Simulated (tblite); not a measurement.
# GeHSCl2 (SMILES [SH][Ge]([Cl])[Cl]), step by step

We compute a structure relaxation (GFN2-xTB), then a geometry optimisation, then a geometry optimisation of GeHSCl2. The setting varied is the fmax. 

Program for the calculation: tblite 0.8.0.

3 further runs of the same task are left out: 3 set aside as unsound or not needed.

### 1 The system as given

The species is GeHSCl2 (5 atoms), meant as a doublet with charge 0. SMILES: `[SH][Ge]([Cl])[Cl]`. The shape comes from GFN2-xTB, which is rough for such elements, and wasn't checked as a minimum. This is one conformer, not always the lowest. The run starts from this shape.

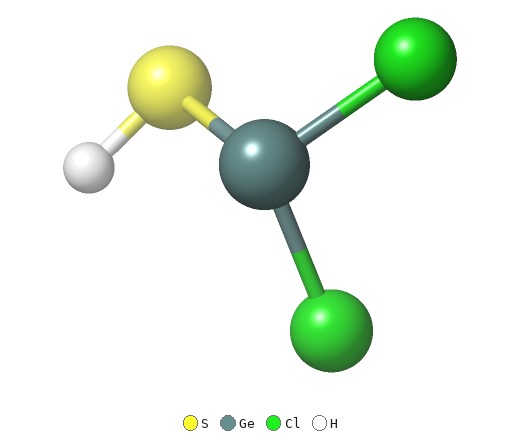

Viewed from a chosen angle; sulfur yellow, germanium teal, chlorine green, hydrogen white.

### 2 A geometry optimisation at GFN2-xTB (run 4)

Contents of calc.py:

```python
import json
import numpy as np
from ase import Atoms
from ase.units import Bohr
from tblite.ase import TBLite
from ase.units import kcal, mol as mol_
from ase.units import Debye
from ase.optimize import LBFGS

molecule = Atoms(["S", "Ge", "Cl", "Cl", "H"], positions=Bohr * np.array([
    [0.262445, 3.079724, -0.644075],
    [-0.111229, -0.863680, 1.284012],
    [3.733891, -2.160770, 1.818124],
    [-1.661220, -3.408877, -1.592793],
    [-2.223886, 3.353602, -0.865287],
]))
start = molecule.get_positions()

molecule.calc = TBLite(method="GFN2-xTB", charge=0, multiplicity=2, verbosity=0)
opt = LBFGS(molecule, trajectory="opt.traj", logfile="-")
done = opt.run(fmax=0.05, steps=400)
print("converged:", done, "after", opt.nsteps, "steps")
print(f"Energy: {molecule.get_potential_energy() / (kcal / mol_):.6f} kcal/mol")
print(f"Dipole: {np.linalg.norm(molecule.get_dipole_moment()) / Debye:.4f} D")
print("Charges:", np.round(molecule.get_charges(), 4))
print("Final positions (angstrom):")
for a in molecule:
    print(f"{a.symbol:<2} {a.x:12.6f} {a.y:12.6f} {a.z:12.6f}")
print(f"largest displacement {np.linalg.norm(molecule.positions - start, axis=1).max():.4f} angstrom")
json.dump(dict(energy=molecule.get_potential_energy(), forces=molecule.get_forces().tolist(), dipole=molecule.get_dipole_moment().tolist(), charges=molecule.get_charges().tolist(),
               symbols=molecule.get_chemical_symbols(), start=start.tolist(), final=molecule.positions.tolist(), success=bool(done)), open("results.json", "w"))
```

Launch:

```bash
$ python calc.py
```

Standard output:

```text
Step     Time          Energy          fmax
LBFGS:    0 hh:mm:ss     -405.586308        0.047624
converged: True after 0 steps
Energy: -9353.042532 kcal/mol
Dipole: 2.3143 D
Charges: [-0.2402  0.3506 -0.1389 -0.1539  0.1824]
Final positions (angstrom):
S      0.138880     1.629720    -0.340830
Ge    -0.058860    -0.457040     0.679470
Cl     1.975890    -1.143430     0.962110
Cl    -0.879080    -1.803900    -0.842870
H     -1.176830     1.774650    -0.457890
largest displacement 0.0000 angstrom
```

Run time: 1.2 s. Hardware: 1 thread of Intel Xeon at 2.50GHz (Skylake/Cascade Lake), shared host.

### 3 A structure relaxation at GFN2-xTB (run 5)

Contents of run.py:

```python
# GFN2-xTB geometry optimisation with ASE
import json
import numpy as np
from ase import Atoms
from ase.units import Bohr
from tblite.ase import TBLite
from ase.units import kcal, mol as mol_
from ase.units import Debye
from ase.optimize import LBFGS

molecule = Atoms(["S", "Ge", "Cl", "Cl", "H"], positions=Bohr * np.array([
    [0.262445, 3.079724, -0.644075],
    [-0.111229, -0.863680, 1.284012],
    [3.733891, -2.160770, 1.818124],
    [-1.661220, -3.408877, -1.592793],
    [-2.223886, 3.353602, -0.865287],
]))
start = molecule.get_positions()

molecule.calc = TBLite(method="GFN2-xTB", multiplicity=2, verbosity=0)
opt = LBFGS(molecule, trajectory="opt.traj", logfile="-")
done = opt.run(fmax=0.02, steps=400)
print("converged:", done, "after", opt.nsteps, "steps")
print(f"E: {molecule.get_potential_energy() / (kcal / mol_):.6f} kcal/mol")
print(f"Dipole: {np.linalg.norm(molecule.get_dipole_moment()) / Debye:.4f} D")
for a, q in zip(molecule, molecule.get_charges()):
    print(f"{a.symbol}{a.index + 1} {q:+.4f}")
print("Final positions (angstrom):")
for a in molecule:
    print(f"{a.symbol:<2} {a.x:12.6f} {a.y:12.6f} {a.z:12.6f}")
print(f"largest displacement {np.linalg.norm(molecule.positions - start, axis=1).max():.4f} angstrom")
json.dump(dict(energy=molecule.get_potential_energy(), forces=molecule.get_forces().tolist(), dipole=molecule.get_dipole_moment().tolist(), charges=molecule.get_charges().tolist(),
               symbols=molecule.get_chemical_symbols(), start=start.tolist(), final=molecule.positions.tolist(), success=bool(done)), open("results.json", "w"))
```

Launch:

```bash
$ python run.py
```

Standard output:

```text
Step     Time          Energy          fmax
LBFGS:    0 hh:mm:ss     -405.586308        0.047624
LBFGS:    1 hh:mm:ss     -405.586378        0.045853
LBFGS:    2 hh:mm:ss     -405.587758        0.153121
LBFGS:    3 hh:mm:ss     -405.588480        0.177545
LBFGS:    4 hh:mm:ss     -405.590557        0.190235
LBFGS:    5 hh:mm:ss     -405.592017        0.117609
LBFGS:    6 hh:mm:ss     -405.592880        0.064694
LBFGS:    7 hh:mm:ss     -405.593221        0.075187
LBFGS:    8 hh:mm:ss     -405.593498        0.073219
LBFGS:    9 hh:mm:ss     -405.593857        0.073859
LBFGS:   10 hh:mm:ss     -405.594589        0.074151
LBFGS:   11 hh:mm:ss     -405.595301        0.079839
LBFGS:   12 hh:mm:ss     -405.595865        0.093038
LBFGS:   13 hh:mm:ss     -405.596166        0.062161
LBFGS:   14 hh:mm:ss     -405.596420        0.037909
LBFGS:   15 hh:mm:ss     -405.596509        0.034223
LBFGS:   16 hh:mm:ss     -405.596625        0.031239
LBFGS:   17 hh:mm:ss     -405.596765        0.036547
LBFGS:   18 hh:mm:ss     -405.596907        0.043108
LBFGS:   19 hh:mm:ss     -405.597048        0.045838
LBFGS:   20 hh:mm:ss     -405.597190        0.047525
LBFGS:   21 hh:mm:ss     -405.597354        0.035518
LBFGS:   22 hh:mm:ss     -405.597451        0.016062
converged: True after 22 steps
E: -9353.299503 kcal/mol
Dipole: 2.0322 D
S1 -0.2371
Ge2 +0.3512
Cl3 -0.1369
Cl4 -0.1614
H5 +0.1842
Final positions (angstrom):
S      0.103123     1.682154    -0.166223
Ge    -0.040421    -0.458392     0.744931
Cl     2.009510    -1.150942     0.890234
Cl    -0.936235    -1.703167    -0.824763
H     -1.135976     1.630346    -0.644189
largest displacement 0.2392 angstrom
```

Run time: 2.1 s. Hardware: 1 thread of Intel Xeon at 2.50GHz (Skylake/Cascade Lake), shared host.

Steps, from the record of the run:

| step | energy from the first frame kept (eV) | largest force (eV/Å) |
| --- | --- | --- |
| 0 | 0.0000 | 0.0476 |
| 1 | -0.0001 | 0.0459 |
| 2 | -0.0015 | 0.1531 |
| 3 | -0.0022 | 0.1775 |
| 4 | -0.0042 | 0.1902 |
| 5 | -0.0057 | 0.1176 |
| 6 | -0.0066 | 0.0647 |
| 7 | -0.0069 | 0.0752 |
| 8 | -0.0072 | 0.0732 |
| 9 | -0.0075 | 0.0739 |
| 10 | -0.0083 | 0.0742 |
| 11 | -0.0090 | 0.0798 |
| 12 | -0.0096 | 0.0930 |
| 13 | -0.0099 | 0.0622 |
| 14 | -0.0101 | 0.0379 |
| 15 | -0.0102 | 0.0342 |
| 16 | -0.0103 | 0.0312 |
| 17 | -0.0105 | 0.0365 |
| 18 | -0.0106 | 0.0431 |
| 19 | -0.0107 | 0.0458 |
| 20 | -0.0109 | 0.0475 |
| 21 | -0.0110 | 0.0355 |
| 22 | -0.0111 | 0.0161 |

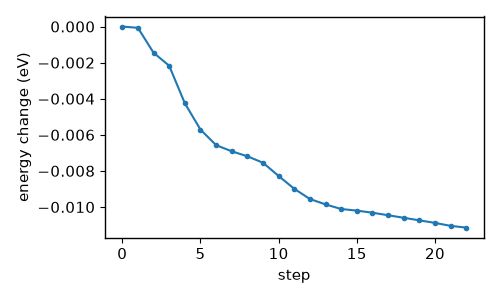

Energy along the run.

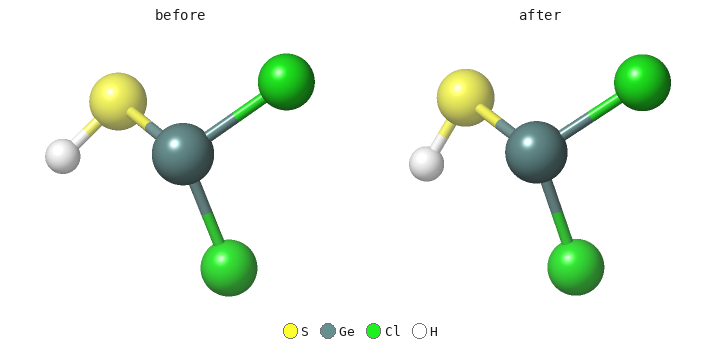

Before and after, at one scale.

After the run. Bond lengths: S1–Ge2 2.331 Å, Ge2–Cl3 2.169 Å, Ge2–Cl4 2.195 Å, S1–H5 1.329 Å. Angles: S1–Ge2–Cl3 105.1°, S1–Ge2–Cl4 105.5°, Cl3–Ge2–Cl4 104.6°, Ge2–S1–H5 92.7°.

### 4 A geometry optimisation at GFN2-xTB (run 6)

Contents of xtb_job.py:

```python
import json
import numpy as np
from ase import Atoms
from ase.units import Bohr
from tblite.ase import TBLite
from ase.units import kcal, mol as mol_
from ase.units import Debye
from ase.optimize import LBFGS

atoms = Atoms(["S", "Ge", "Cl", "Cl", "H"], positions=Bohr * np.array([
    [0.262445, 3.079724, -0.644075],
    [-0.111229, -0.863680, 1.284012],
    [3.733891, -2.160770, 1.818124],
    [-1.661220, -3.408877, -1.592793],
    [-2.223886, 3.353602, -0.865287],
]))
start = atoms.get_positions()

atoms.calc = TBLite(method="GFN2-xTB", multiplicity=2, verbosity=0)
opt = LBFGS(atoms, trajectory="opt.traj", logfile="-")
done = opt.run(fmax=0.005, steps=400)
print("converged:", done, "after", opt.nsteps, "steps")
print(f"E: {atoms.get_potential_energy() / (kcal / mol_):.6f} kcal/mol")
print(f"Dipole: {np.linalg.norm(atoms.get_dipole_moment()) / Debye:.4f} D")
for a, q in zip(atoms, atoms.get_charges()):
    print(f"{a.symbol}{a.index + 1} {q:+.4f}")
print("Final positions (angstrom):")
for a in atoms:
    print(f"{a.symbol:<2} {a.x:12.6f} {a.y:12.6f} {a.z:12.6f}")
print(f"largest displacement {np.linalg.norm(atoms.positions - start, axis=1).max():.4f} angstrom")
json.dump(dict(energy=atoms.get_potential_energy(), forces=atoms.get_forces().tolist(), dipole=atoms.get_dipole_moment().tolist(), charges=atoms.get_charges().tolist(),
               symbols=atoms.get_chemical_symbols(), start=start.tolist(), final=atoms.positions.tolist(), success=bool(done)), open("results.json", "w"))
```

Launch:

```bash
$ python xtb_job.py
```

Standard output:

```text
Step     Time          Energy          fmax
LBFGS:    0 hh:mm:ss     -405.586308        0.047624
LBFGS:    1 hh:mm:ss     -405.586378        0.045853
LBFGS:    2 hh:mm:ss     -405.587758        0.153121
LBFGS:    3 hh:mm:ss     -405.588480        0.177545
LBFGS:    4 hh:mm:ss     -405.590557        0.190235
LBFGS:    5 hh:mm:ss     -405.592017        0.117609
LBFGS:    6 hh:mm:ss     -405.592880        0.064694
LBFGS:    7 hh:mm:ss     -405.593221        0.075187
LBFGS:    8 hh:mm:ss     -405.593498        0.073219
LBFGS:    9 hh:mm:ss     -405.593857        0.073859
LBFGS:   10 hh:mm:ss     -405.594589        0.074151
LBFGS:   11 hh:mm:ss     -405.595301        0.079839
LBFGS:   12 hh:mm:ss     -405.595865        0.093038
LBFGS:   13 hh:mm:ss     -405.596166        0.062161
LBFGS:   14 hh:mm:ss     -405.596420        0.037909
LBFGS:   15 hh:mm:ss     -405.596509        0.034223
LBFGS:   16 hh:mm:ss     -405.596625        0.031239
LBFGS:   17 hh:mm:ss     -405.596765        0.036547
LBFGS:   18 hh:mm:ss     -405.596907        0.043108
LBFGS:   19 hh:mm:ss     -405.597048        0.045838
LBFGS:   20 hh:mm:ss     -405.597190        0.047525
LBFGS:   21 hh:mm:ss     -405.597354        0.035518
LBFGS:   22 hh:mm:ss     -405.597451        0.016062
LBFGS:   23 hh:mm:ss     -405.597471        0.009082
LBFGS:   24 hh:mm:ss     -405.597474        0.006624
LBFGS:   25 hh:mm:ss     -405.597477        0.005202
LBFGS:   26 hh:mm:ss     -405.597481        0.006611
LBFGS:   27 hh:mm:ss     -405.597484        0.007793
LBFGS:   28 hh:mm:ss     -405.597487        0.006779
LBFGS:   29 hh:mm:ss     -405.597490        0.004339
converged: True after 29 steps
E: -9353.300385 kcal/mol
Dipole: 2.0334 D
S1 -0.2376
Ge2 +0.3513
Cl3 -0.1374
Cl4 -0.1606
H5 +0.1843
Final positions (angstrom):
S      0.101498     1.683365    -0.166449
Ge    -0.039891    -0.458917     0.744516
Cl     2.010789    -1.153614     0.890938
Cl    -0.935509    -1.701951    -0.823808
H     -1.136886     1.631116    -0.645208
largest displacement 0.2393 angstrom
```

It took 2.1 s on 1 thread of Intel Xeon at 2.50GHz (Skylake/Cascade Lake), shared host.

The path in brief:

| step | energy from the first frame kept (eV) | largest force (eV/Å) |
| --- | --- | --- |
| 0 | 0.0000 | 0.0476 |
| 2 | -0.0015 | 0.1531 |
| 4 | -0.0042 | 0.1902 |
| 6 | -0.0066 | 0.0647 |
| 8 | -0.0072 | 0.0732 |
| 10 | -0.0083 | 0.0742 |
| 12 | -0.0096 | 0.0930 |
| 14 | -0.0101 | 0.0379 |
| 16 | -0.0103 | 0.0312 |
| 18 | -0.0106 | 0.0431 |
| 20 | -0.0109 | 0.0475 |
| 22 | -0.0111 | 0.0161 |
| 24 | -0.0112 | 0.0066 |
| 26 | -0.0112 | 0.0066 |
| 28 | -0.0112 | 0.0068 |
| 29 | -0.0112 | 0.0043 |

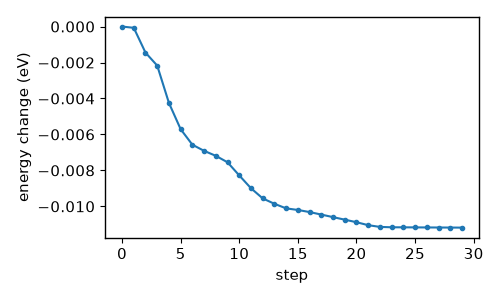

Energy along the run.

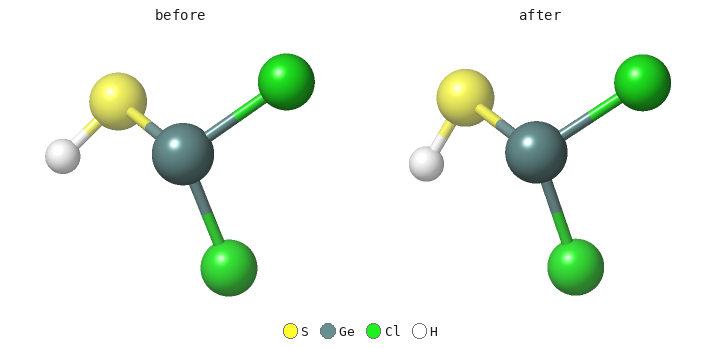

Before and after, at one scale.

After the run. Bond lengths: S1–Ge2 2.332 Å, Ge2–Cl3 2.170 Å, Ge2–Cl4 2.192 Å, S1–H5 1.329 Å. Angles: S1–Ge2–Cl3 105.3°, S1–Ge2–Cl4 105.4°, Cl3–Ge2–Cl4 104.6°, Ge2–S1–H5 92.8°.

### 5 What came out

| quantity | value |
| --- | --- |
| run 4, GFN2-xTB: total energy at the end | -14.90502 Eh |
| run 4, GFN2-xTB: dipole moment | 2.31 D |
| run 5, GFN2-xTB: total energy at the end | -14.90543 Eh |
| run 5, GFN2-xTB: dipole moment | 2.03 D |
| run 6, GFN2-xTB: total energy at the end | -14.90543 Eh |

**Reading.** Mulliken charges (run 4, GFN2-xTB) run from -0.24 on S1 to +0.35 on Ge2. The optimisation (run 5, GFN2-xTB) took 22 steps and changed the energy by -0.011 eV. The optimisation (run 6, GFN2-xTB) took 29 steps and changed the energy by -0.011 eV. Mulliken charges (run 6, GFN2-xTB) run from -0.24 on S1 to +0.35 on Ge2.
